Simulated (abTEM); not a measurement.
# Monolayer PtSeS in a transmission electron microscope

Monolayer PtSeS (PtSe₂ with one face made of S), with a = 3.659 Å in the plane. Simulated picture (abTEM, multislice) for a parallel beam of 80 keV electrons through the single layer, with a spherical aberration of −8.0 µm and a 35 mrad aperture. Underfocus counts as positive. On the right, the intensity at the marked columns in five pictures at separate settings of the focus.

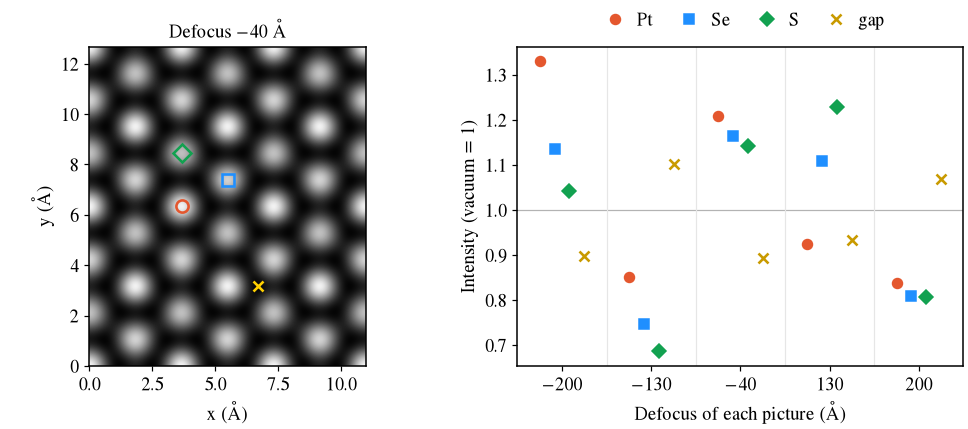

The S column is dark at a defocus of −130 Å (0.69 of the vacuum level) and bright at 130 Å (1.23). So a spot's brightness alone doesn't tell whether an atom sits there. In the picture shown, the darkest of these places is the gap between the columns (0.89) and the brightest the Pt column (1.21).

Run time: 8 s on 1 thread of Arm Neoverse N1, shared host (abTEM, HRTEM image, PtSeS).
